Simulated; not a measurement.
# Moving the knobs of a GW run on InAs (honeycomb monolayer)

Aim: change settings of a G0W0 run on InAs (honeycomb monolayer) and see what moves.

Program: an electronic-structure code. Level of theory: G0W0 on PBE, plane waves, PAW; PAW set soft_1. Results are calculated unless marked as measured.

In doubt: GW ran without a cut-off Coulomb interaction for the vacuum (step 4), so the values of those runs are not to be relied on.

## Step 1: Starting point

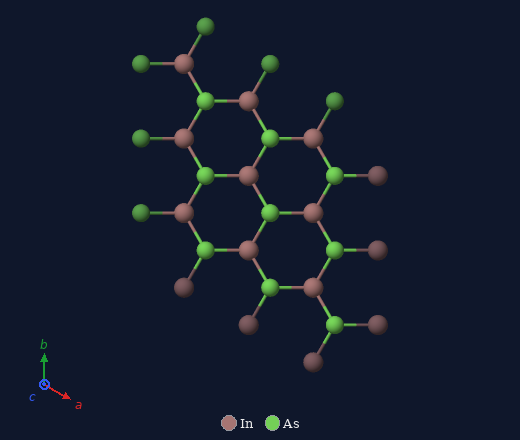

The starting structure, seen from above (indium brown, arsenic green). 3×3×1 cells are drawn. Some periodic images of atoms are drawn too.

The cell holds 2 atoms: 1 In and 1 As. Its edges and angles: a = 4.359 Å, b = 4.359 Å, c = 24.500 Å, α = 90.0°, β = 90.0°, γ = 120.0°. Vacuum lies along c.

The structure was relaxed with PBE. The runs that relaxed it are not among those shown. The Coulomb interaction is cut off across the vacuum.

## Step 2: The base run: 3×3×1 mesh, 363 empty bands, screening to 54 eV, PAW set soft_1 files

G0W0 replaces the xc potential by the self-energy, built once from these orbitals. Only a window of levels is corrected, while the sums run over the empty bands that the input names. This step takes PAW set soft_1 files.

File input.yaml:

```yaml
crystal:
  lattice:
    - [4.3594394178, 0.0, 0.0]
    - [-2.1797197089, 3.7753852821, 0.0]
    - [0.0, 0.0, 24.5]
  atoms:
    - { symbol: In, position: [0.3333333333, 0.6666666667, 0.4864945699] }
    - { symbol: As, position: [0.6666666667, 0.3333333333, 0.5135054301] }
  periodic: [true, true, false]
kpoints:
  mp_grid: { grid: [3, 3, 1] }
hamiltonian:
  xc: pbe
  pseudopotentials: { kind: paw, paw: { folder: soft_1 } }
scf:
  occupations: { method: fixed }
gw:
  n_empty_bands: 363
  ecut_chi: 54.0
  qp_bands: [v2, c2]
  qp_kpoints: band_edges
  screening: { model: contour_deformation }
```

Command:

```
dft run input.yaml --threads 4 --pin off --max-ram 17510MiB --backend cpu --events-out ev --progress --plain --runs-dir out
```

Numbers of over 12 decimals in the logs are rounded to 6 here.

Log:

```text
Engine: dft, aarch64-unknown-linux-gnu
Pseudopotentials: kind: paw
Pseudopotential: In, paw, valence charge 13, recommended cutoff 420 eV (normal), soft_1/In.paw
Pseudopotential: As, paw, valence charge 15, recommended cutoff 420 eV (normal), soft_1/As.paw
Functional definition: PBE
  parameter kappa = 0.804
  parameter beta = 0.066725
  exchange = pbe_x(kappa = kappa, mu = beta*pi^2/3)
  correlation = pbe_c(beta = beta)
Crystal: 2 atoms, lattice volume = 403.235 Å³
Basis set: ecut = 420 eV, 7947 PW (Γ)
Bands: 18, of which v1, the nominal top of the filled ones, is band 14 counted from 1 (13 counted from 0)
Symmetry: 6 space group operations
Space group: P3m1 (ITA 156), of the structure as read, at distance tolerance 7.4e-5 Å
k-points: 3 of 9 (time reversal used)
Non-local potential: In, projectors of the file, l = 0: 2, l = 1: 2, l = 2: 2, l = 3: 1
Non-local potential: As, projectors of the file, l = 0: 2, l = 1: 2, l = 2: 3, l = 3: 1
PAW form: soft (Blöchl's): semilocal exchange-correlation on the pseudo side does not see the compensation charge
PAW one-centre angular grid: In, 590 points (default); XC on 64 Gauss nodes
PAW one-centre angular grid: As, 590 points (default); XC on 64 Gauss nodes
Initial density: superposition of atomic densities (neutral atoms: chi_scale 0, normalization atom)
Initial wavefunctions: pseudopotential atomic-orbital guess
Functional: x = pbe(κ = 0.804, μ = 0.219515), c = pbe(β = 0.066725)
SCF iter   1: F=—  HF=-10453.967126 eV  |F-HF|=—  |Δ(HF+E_count)|=         —  Δρ=1.34e-2  dr2=1.94e0  ethr=3.10e-3  ⟨swp⟩=5.3  Hψ=271  notcnv=0  defer=6
preconditioner: auto → Resta (q_TF=auto, 1.749 Å⁻¹)  ε∞=1.3  [insulator: Δε(μ)=1.054 eV  Ē_g=13.554 eV  n_scr=42 (ndim 8)  ℏωp=7.8 eV  f_vac=0.781  ε∞_Penn≈1.3  vacuum switching on, ρ_ref=1.3e-2 e/Å³]
SCF iter   2: F=—  HF=-10453.673203 eV  |F-HF|=—  |Δ(HF+E_count)|=   2.94e-1  Δρ=7.86e-3  dr2=1.09e0  ethr=3.10e-3  ⟨swp⟩=4.3  Hψ=129  notcnv=0  defer=6
SCF iter   3: F=—  HF=-10453.506573 eV  |F-HF|=—  |Δ(HF+E_count)|=   1.67e-1  Δρ=4.24e-3  dr2=1.55e-1  ethr=3.10e-3  ⟨swp⟩=4.7  Hψ=107  notcnv=0  defer=6
SCF iter   4: F=—  HF=-10453.483529 eV  |F-HF|=—  |Δ(HF+E_count)|=   2.30e-2  Δρ=1.66e-3  dr2=1.22e-2  ethr=5.53e-4  ⟨swp⟩=4.0  Hψ=118  notcnv=0  defer=6
SCF iter   5: F=—  HF=-10453.483125 eV  |F-HF|=—  |Δ(HF+E_count)|=   4.04e-4  Δρ=3.72e-4  dr2=3.66e-4  ethr=4.34e-5  ⟨swp⟩=3.3  Hψ=90  notcnv=0  defer=6
SCF iter   6: F=—  HF=-10453.483336 eV  |F-HF|=—  |Δ(HF+E_count)|=   2.11e-4  Δρ=8.51e-5  dr2=1.75e-5  ethr=1.31e-6  ⟨swp⟩=3.0  Hψ=109  notcnv=0  defer=6
SCF iter   7: F=—  HF=-10453.483353 eV  |F-HF|=—  |Δ(HF+E_count)|=   1.70e-5  Δρ=1.50e-5  dr2=7.48e-7  ethr=6.26e-8  ⟨swp⟩=3.3  Hψ=113  notcnv=0  defer=6
SCF iter   8: F=-10453.483353 eV  HF=-10453.483353 eV  |F-HF|=4.20e-8  |Δ(HF+E_count)|=   3.17e-8  Δρ=3.71e-6  dr2=4.81e-8  ethr=3.57e-10  ⟨swp⟩=13.7  Hψ=320  notcnv=0
SCF 1 converged in 8 iterations: F = -10453.483353 eV  dr2 = 4.81e-8
[...]
NSCF: frozen V_eff on 3 k-points
G₀W₀ screening: q 1/3
[... further progress lines ...]
NSCF: frozen V_eff on 1 k-points
SCF converged after 8 iterations
Free energy (F): -10453.483353 eV
Harris-Foulkes:  -10453.483353 eV  (|F-HF|=4.20e-8)
Internal energy: -10453.483353 eV  (E = F + TS)
E sigma→0 (E₀):  -10453.483353 eV
Fermi energy:    -4.928210 eV
--- Per-component energies (eV) ---
  E_band       = -652.281522
  E_kinetic    = 314.332862
  E_local      = -26779.657930  (includes V_loc(G=0)·N_el)
  E_nonlocal   = -66.361468
  E_hartree    = 13214.739552
  E_xc         = -211.998582
  E_vxc        = -161.158978  (∫ρ·V_xc dr)
  E_paw        = -6222.387679  (= ΣΔE_a)
  E_vpaw       = -388.921824  (= ΣTr[D̂ρ^β])
  E_aug_tail   = 0.000148  (compensation charges beyond the density's cutoff)
  E_ewald      = 9297.849745
  E_smearing   = -0.000000  (= −TS)
  E_closure    = -0.000000  (closes the sum)
  Σ components = -10453.483353   (vs F -10453.483353, Δ=0.00e0)
--- Band table (eV) ---
  k-point 0: bands = [... 10 lower, -15.2580, -7.1919, -4.9282, -4.9282, -4.1717, -1.7582 (-1.7582°), -0.2154, 0.0116]
  k-point 1: bands = [... 10 lower, -14.5465, -9.1424, -5.9021, -5.7898, -2.8620, -1.9256, 0.1596, 0.9308]
  k-point 2: bands = [... 10 lower, -14.0291, -9.9292, -7.4542, -4.9544, -3.1687, 0.1362, 0.7059, 1.2116]
  ° read free of the cell's end (the report's vacuum.weakly_bound_levels)
--- G₀W₀: contour deformation, 7 samples at zero and on the imaginary axis and 2 off it, 9 q-points, 363 empty bands' worth ---
  eigenvalues of the whole cell's RPA ε∞ on this k-mesh (on a slab, of 1 + 4πα/V) = 1.1254, 22.9890, 22.9890; static W/v taken at q = 0 is 0.292408
  bands read: the sum over 377 bands ends inside a degenerate multiplet in 1 slot, whose members it reads at an even weight; the widest, k=0: bands 377 to 378 (counted from 1) at 1/2 each
  gw.qp_kpoints: band_edges: 3 of 3 stored k-points solved, in 1 pass; an edge of the gap read off the rows below is read off those points alone
  `?` marks the rows in doubt; gw_qp.tsv's column doubts and the gw_qp event give each row's grounds
    ik  band        ε_KS         Σx   Σc(E_QP)       V_xc       Z   E_QP_lin       E_QP  E_QP is
     0    13     -4.9282   -16.5525     1.9912   -14.4653  0.6331    -5.0251    -5.0243  root
     0    14     -4.9282   -16.5525     1.9912   -14.4653  0.6331    -5.0251    -5.0243  root
     0    15     -4.1717    -9.0260    -3.5487   -12.8315  0.6423    -3.9087    -3.9150  root
     0    16     -1.7582    -3.7107    -2.8019    -6.4420  0.6727    -1.8282    -1.8287  root
     1    13     -5.9021   -15.7360     2.2224   -13.3859  0.6147    -6.0314    -6.0298  root
     1    14     -5.7898   -13.0420     1.8792   -11.0006  0.5944    -5.9549    -5.9520  root ?
     1    15     -2.8620    -8.1472    -3.5370   -11.8386  0.6313    -2.7052    -2.7076  root
     1    16     -1.9256    -5.7592    -3.6942    -9.4715  0.6656    -1.9074    -1.9075  root
     2    13     -7.4542   -14.4097     2.5876   -11.6926  0.5556    -7.5862    -7.5836  root ?
     2    14     -4.9544   -13.9067     1.7121   -12.0647  0.6104    -5.0862    -5.0844  root
     2    15     -3.1687    -6.5797    -3.4170   -10.0651  0.6406    -3.0999    -3.1003  root
     2    16      0.1362    -3.7096    -3.4926    -7.0481  0.6824    -0.0163    -0.0179  root
```

It took 56 s on 4 threads of Arm Neoverse V1, shared host; peak memory 2.6 GiB; 3.4 min of CPU time.

The column dr2 measures how far the density is from self-consistency, as an energy; F and HF (Harris–Foulkes) agree once it is small.

Numbers from this step:

- bands summed: 377
- plane waves in the screening matrix: 383
- q-points in the mesh: 9
- G0W0 gap on the mesh: 1.109 eV
- k of the valence top: 0, 0, 0
- k of the conduction bottom: 0, 0, 0
- starting gap on the mesh: 0.7565 eV
- Z at the valence top: 0.6331
- Z at the conduction bottom: 0.6423
- least direct G0W0 gap on the computed points: 1.109 eV

The gap on the mesh goes from 0.76 eV to 1.11 eV, a correction of +0.35 eV. Between the two edge states, bare exchange in place of the xc potential would open the gap by 5.89 eV, and correlation takes back 5.54 eV.

## Step 3: Variant: taller cell

The cell differs from the one that the last finished run ended in (c 24.500 → 36.500 Å).

input.yaml, the sections that differ from step 2:

```yaml
crystal:
  lattice:
    - [4.3594394178, 0.0, 0.0]
    - [-2.1797197089, 3.7753852821, 0.0]
    - [0.0, 0.0, 36.5]
  atoms:
    - { symbol: In, position: [0.3333333333, 0.6666666667, 0.4909347113] }
    - { symbol: As, position: [0.6666666667, 0.3333333333, 0.5090652887] }
  periodic: [true, true, false]
gw:
  n_empty_bands: 541
  ecut_chi: 54.0
  qp_bands: [v2, c2]
  qp_kpoints: band_edges
  screening: { model: contour_deformation }
# kpoints, hamiltonian, scf: as in step 2
```

Log:

```text
[...]
Crystal: 2 atoms, lattice volume = 600.738 Å³
Basis set: ecut = 420 eV, 11839 PW (Γ)
Bands: 18, of which v1, the nominal top of the filled ones, is band 14 counted from 1 (13 counted from 0)
Symmetry: 6 space group operations
[...]
k-points: 3 of 9 (time reversal used)
[...]
SCF iter   1: F=—  HF=-10453.967914 eV  |F-HF|=—  |Δ(HF+E_count)|=         —  Δρ=1.10e-2  dr2=1.95e0  ethr=3.10e-3  ⟨swp⟩=6.3  Hψ=272  notcnv=0  defer=5
[...]
SCF iter   9: F=-10453.483346 eV  HF=-10453.483346 eV  |F-HF|=1.68e-9  |Δ(HF+E_count)|=   2.59e-9  Δρ=9.22e-7  dr2=5.90e-9  ethr=3.57e-10  ⟨swp⟩=14.7  Hψ=301  notcnv=0
SCF 1 converged in 9 iterations: F = -10453.483346 eV  dr2 = 5.90e-9
[...]
NSCF: frozen V_eff on 3 k-points
G₀W₀ screening: q 1/3
[... further progress lines ...]
[...]
SCF converged after 9 iterations
Free energy (F): -10453.483346 eV
[...]
Internal energy: -10453.483346 eV  (E = F + TS)
E sigma→0 (E₀):  -10453.483346 eV
Fermi energy:    -4.928279 eV
[...]
--- Band table (eV) ---
  k-point 0: bands = [... 10 lower, -15.2580, -7.1919, -4.9283, -4.9283, -4.1718, -1.7582 (-1.7582°), -0.3818, -0.0224]
  k-point 1: bands = [... 10 lower, -14.5466, -9.1424, -5.9022, -5.7899, -2.8621, -1.9256, 0.1575, 0.8088]
  k-point 2: bands = [... 10 lower, -14.0292, -9.9293, -7.4542, -4.9545, -3.1687, 0.1362, 0.7059, 1.2117]
  ° read free of the cell's end (the report's vacuum.weakly_bound_levels)
[...]
0    13     -4.9283   -16.5526     1.9904   -14.4653  0.6331    -5.0260    -5.0252  root
     0    14     -4.9283   -16.5526     1.9904   -14.4653  0.6331    -5.0260    -5.0252  root
     0    15     -4.1718    -9.0262    -3.5504   -12.8315  0.6423    -3.9106    -3.9169  root
     0    16     -1.7582    -3.7093    -2.8019    -6.4396  0.6728    -1.8293    -1.8299  root
     1    13     -5.9022   -15.7360     2.2215   -13.3859  0.6147    -6.0324    -6.0307  root
     1    14     -5.7899   -13.0421     1.8776   -11.0006  0.5945    -5.9566    -5.9536  root ?
     1    15     -2.8621    -8.1473    -3.5385   -11.8386  0.6313    -2.7069    -2.7093  root
     1    16     -1.9256    -5.7592    -3.6956    -9.4715  0.6656    -1.9088    -1.9088  root
     2    13     -7.4542   -14.4098     2.5872   -11.6926  0.5555    -7.5866    -7.5841  root ?
     2    14     -4.9545   -13.9067     1.7101   -12.0647  0.6104    -5.0882    -5.0864  root
     2    15     -3.1687    -6.5797    -3.4186   -10.0651  0.6406    -3.1015    -3.1019  root
     2    16      0.1362    -3.7096    -3.4935    -7.0480  0.6824    -0.0172    -0.0189  root
```

It took 2.4 min on 4 threads; peak memory 5.4 GiB; 9.2 min of CPU time.

The G0W0 gap on the mesh is 1.108 eV.

Against the base:

```
        setting  base  variant
    empty bands   363      541
cell height (Å)  24.5     36.5
```

```
                                    quantity  variant   base
                    starting gap on the mesh    0.757  0.756
                        G0W0 gap on the mesh    1.108  1.109
least direct G0W0 gap on the computed points    1.108  1.109
                        Z at the valence top    0.633  0.633
                  Z at the conduction bottom    0.642  0.642
```

## Step 4: Variant: repeated sheets, Coulomb interaction not cut

The cell differs from the one that the last finished run ended in (c 36.500 → 12.600 Å).

input.yaml, the sections that differ from step 3:

```yaml
crystal:
  lattice:
    - [4.3594394178, 0.0, 0.0]
    - [-2.1797197089, 3.7753852821, 0.0]
    - [0.0, 0.0, 12.6]
  atoms:
    - { symbol: In, position: [0.3333333333, 0.6666666667, 0.4737394415] }
    - { symbol: As, position: [0.6666666667, 0.3333333333, 0.5262605585] }
  periodic: [true, true, true]
gw:
  n_empty_bands: 186
  ecut_chi: 54.0
  qp_bands: [v2, c2]
  qp_kpoints: band_edges
  screening: { model: contour_deformation }
# kpoints, hamiltonian, scf: as in step 3
```

Log:

```text
[...]
Crystal: 2 atoms, lattice volume = 207.378 Å³
Basis set: ecut = 420 eV, 4069 PW (Γ)
Bands: 18, of which v1, the nominal top of the filled ones, is band 14 counted from 1 (13 counted from 0)
Symmetry: 6 space group operations
[...]
k-points: 3 of 9 (time reversal used)
[...]
SCF iter   1: F=—  HF=-10453.968475 eV  |F-HF|=—  |Δ(HF+E_count)|=         —  Δρ=1.88e-2  dr2=1.84e0  ethr=3.10e-3  ⟨swp⟩=5.0  Hψ=250  notcnv=0  defer=5
[...]
SCF iter   9: F=-10453.486893 eV  HF=-10453.486893 eV  |F-HF|=6.80e-10  |Δ(HF+E_count)|=   1.08e-7  Δρ=1.49e-6  dr2=5.20e-9  ethr=3.57e-10  ⟨swp⟩=9.3  Hψ=221  notcnv=0
SCF 1 converged in 9 iterations: F = -10453.486893 eV  dr2 = 5.20e-9
[...]
G₀W₀ screening: q 1/3
[... further progress lines ...]
[...]
SCF converged after 9 iterations
Free energy (F): -10453.486893 eV
[...]
Internal energy: -10453.486893 eV  (E = F + TS)
E sigma→0 (E₀):  -10453.486893 eV
Fermi energy:    -1.678200 eV
[...]
--- Band table (eV) ---
  k-point 0: bands = [... 10 lower, -12.0073, -3.9339, -1.6782, -1.6782, -0.9310, 1.5468, 3.2482, 3.2626]
  k-point 1: bands = [... 10 lower, -11.2955, -5.8911, -2.6519, -2.5381, 0.3914, 1.3391, 3.4146, 4.5656]
  k-point 2: bands = [... 10 lower, -10.7780, -6.6786, -4.2040, -1.7065, 0.0951, 3.4097, 3.9494, 4.4905]
[...]
0    13     -1.6782   -16.5859     2.0470   -14.4646  0.6533    -1.7529    -1.7525  root
     0    14     -1.6782   -16.5859     2.0470   -14.4646  0.6533    -1.7529    -1.7525  root
     0    15     -0.9310    -9.0012    -3.5468   -12.8110  0.6631    -0.6628    -0.6680  root
     0    16      1.5468    -3.6691    -2.9439    -6.5468  0.6898     1.4810     1.4806  root
     1    13     -2.6519   -15.7733     2.2769   -13.3858  0.6340    -2.7634    -2.7624  root
     1    14     -2.5381   -13.1628     1.9771   -11.0069  0.6114    -2.7198    -2.7168  root
     1    15      0.3914    -8.1133    -3.5695   -11.8507  0.6526     0.5615     0.5593  root
     1    16      1.3391    -5.7348    -3.7402    -9.4981  0.6892     1.3623     1.3623  root
     2    13     -4.2040   -14.4538     2.6401   -11.6931  0.5752    -4.3263    -4.3246  root ?
     2    14     -1.7065   -14.0023     1.8023   -12.0636  0.6287    -1.8445    -1.8429  root
     2    15      0.0951    -6.5300    -3.4647   -10.0764  0.6609     0.1774     0.1769  root
     2    16      3.4097    -3.6923    -3.5595    -7.0895  0.7006     3.2489     3.2475  root
```

Elapsed: 9.7 s, on 4 threads; peak memory 0.96 GiB; 33 s of CPU time.

Against the base:

```
        setting               base  variant
    empty bands                363      186
cell height (Å)               24.5     12.6
Coulomb cut-off  across the vacuum     none
```

```
                                    quantity  variant   base
                    starting gap on the mesh    0.747  0.756
                        G0W0 gap on the mesh    1.085  1.109
least direct G0W0 gap on the computed points    1.085  1.109
                        Z at the valence top    0.653  0.633
                  Z at the conduction bottom    0.663  0.642
```

## Step 5: Results

- base: 1.11 eV, 56 s
- taller cell: 1.11 eV, 2.4 min
- repeated sheets, Coulomb interaction not cut: 1.08 eV, 9.7 s

In words: Taller cell: the gap moves by −0.001 eV and the time by a factor of 2.6. The variant differs from the base in empty bands and cell height together, so the change can't be laid to one of them. Repeated sheets, Coulomb interaction not cut: the gap moves by −0.02 eV and the time by a factor of 0.17; such settings are too crude to quote. The variant differs from the base in empty bands, cell height and Coulomb cut-off together, so the change can't be laid to one of them. All runs here use a coarse mesh and modest cutoffs; they test settings and are not final values. The mesh in the plane is coarse for a sheet; gap and any exciton binding can still move on denser ones. The many-body steps are scalar-relativistic: spin-orbit coupling is not in them.

[Paths, hosts, dates, memory and timing lines, banners, echoed tables and standing remarks are left out of the program output.]

[Logs are printed without paths, hosts, clocks, repeated set-up lines and the standing remarks that a program may print on its own settings, such as how far it seeks lower states.]

[Runs of the session that timed out or met a known fault of the program may be left out.]

[Cells called generated may have been cut or substituted from an entry of the Crystallography Open Database or the Materials Project.]

[Hosts, paths, dates, database ids (printed as entryN), source tags and the programs' standing remarks are cut or masked in the printed files.]
